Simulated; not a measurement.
## Electronic structure of H₈O₂Si₃ (SMILES [SiH2](O[SiH3])O[SiH3]) in real space

```json
{"atom": "Si", "x (Å)": "0.0214", "y (Å)": "-1.1534", "z (Å)": "0.8966"}
{"atom": "O", "x (Å)": "1.3392", "y (Å)": "-0.3052", "z (Å)": "0.4487"}
{"atom": "Si", "x (Å)": "2.5425", "y (Å)": "0.6637", "z (Å)": "-0.0953"}
{"atom": "O", "x (Å)": "-1.3253", "y (Å)": "-0.4751", "z (Å)": "0.2776"}
{"atom": "Si", "x (Å)": "-2.5610", "y (Å)": "0.3329", "z (Å)": "-0.4314"}
{"atom": "H", "x (Å)": "-0.0735", "y (Å)": "-1.1498", "z (Å)": "2.3669"}
{"atom": "H", "x (Å)": "0.1421", "y (Å)": "-2.5302", "z (Å)": "0.3864"}
{"atom": "H", "x (Å)": "3.4730", "y (Å)": "-0.1202", "z (Å)": "-0.9358"}
{"atom": "H", "x (Å)": "1.9768", "y (Å)": "1.7688", "z (Å)": "-0.9000"}
{"atom": "H", "x (Å)": "3.2843", "y (Å)": "1.2300", "z (Å)": "1.0517"}
{"atom": "H", "x (Å)": "-3.5182", "y (Å)": "0.7857", "z (Å)": "0.6008"}
{"atom": "H", "x (Å)": "-2.0421", "y (Å)": "1.5106", "z (Å)": "-1.1613"}
{"atom": "H", "x (Å)": "-3.2590", "y (Å)": "-0.5577", "z (Å)": "-1.3834"}
```

Method: Hartree-Fock, Gaussian basis def2-SVP.

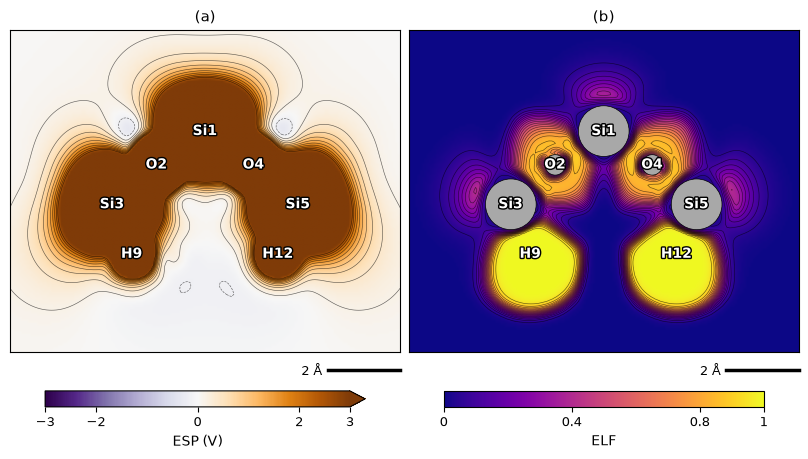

Figure 1. (a) molecular electrostatic potential; (b) electron localisation function on the plane of atoms O2, Si1 and O4. Grey discs cover the atomic cores in the ELF map.

Question: Read the bonding off the picture.

Answer: The section cuts through Si, O and H sites.
Si–O (1.63 Å): the ELF peaks at about 0.85 between the atoms (a polar covalent bond).
Si–H (1.48 Å): the ELF climbs to about 1 towards the hydrogen, as it does in any bond to H.
The ELF also peaks beside O4, away from the bonds: lone-pair regions.
In this plane, outside the dense part of the molecule, the potential is most negative (−0.3 V) near O2 and O4.

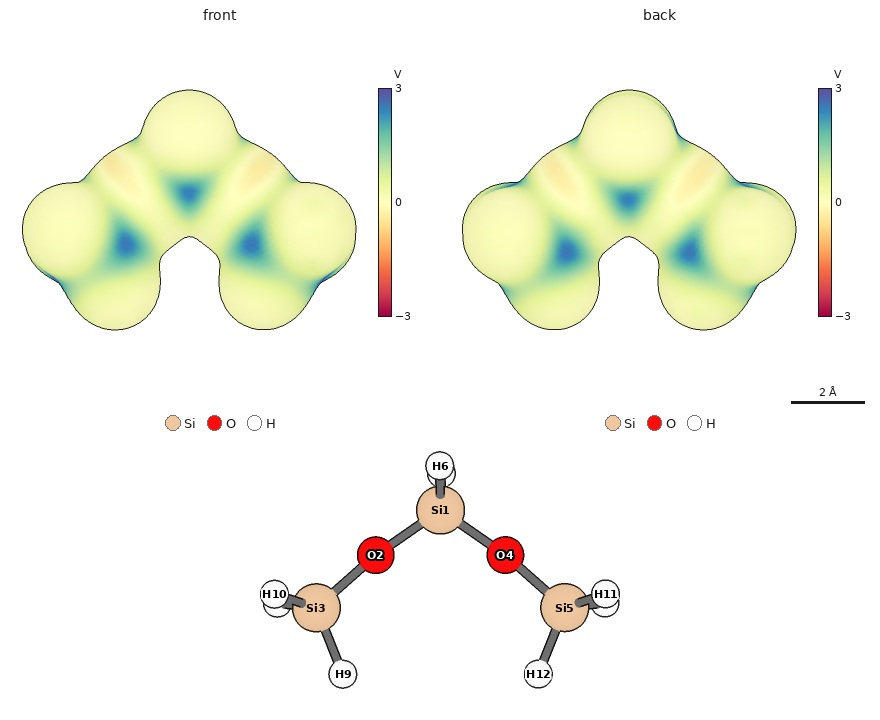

Figure 2. The molecular electrostatic potential painted on the density surface at 0.004 e/bohr³, seen from the front and from behind; red is negative and blue positive. The bare structure is drawn below in the same view.

Question: Which sites attract a positive test charge, and which a negative one?

Answer: A positive charge is drawn to the negative regions and a negative charge to the positive ones. The most negative region (about −0.3 V) lies over O2 and O4, the most positive (about +2.8 V) over Si3 and Si5.

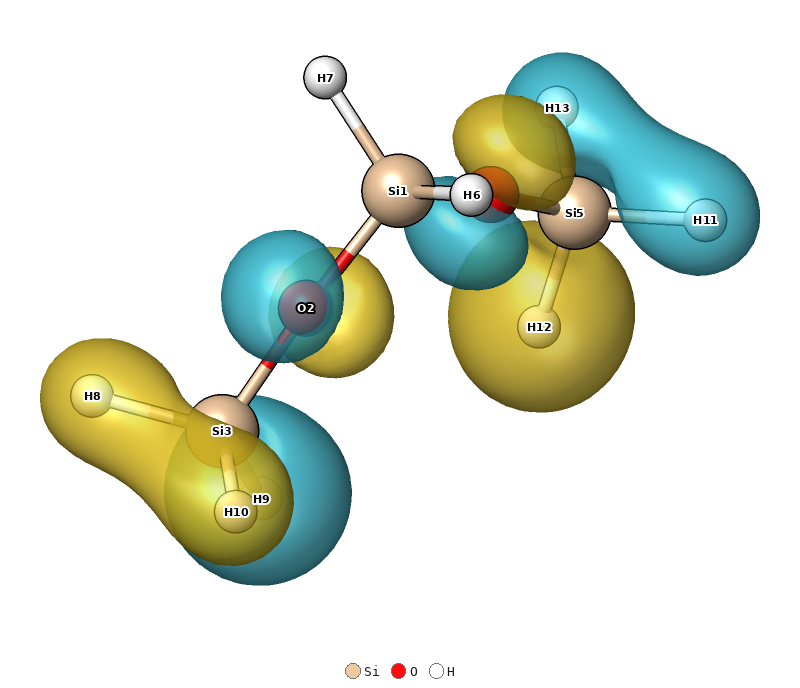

Figure 3. The HOMO−1 at ±0.1 Å⁻³ᐟ² (yellow and cyan are the two phases), seen at an oblique angle.

Question: Describe this orbital and give its energy.

Answer: It lies mainly on Si3 (about 15 %), Si5 (about 15 %), H12 (about 15 %), H9 (about 15 %), O4 (about 10 %) and O2 (about 10 %). Its energy is −12.45 eV.

The run behind this (13 atoms in its input) took 43 s of wall time on 4 threads of Arm Neoverse V2, with a peak memory of 0.28 GiB. Launch command: `dft run input.yaml --threads 4 --pin off --max-ram 10240MiB --backend cpu --events-out ev --progress --plain --runs-dir out`. The host was shared with other jobs. The program was a development build.
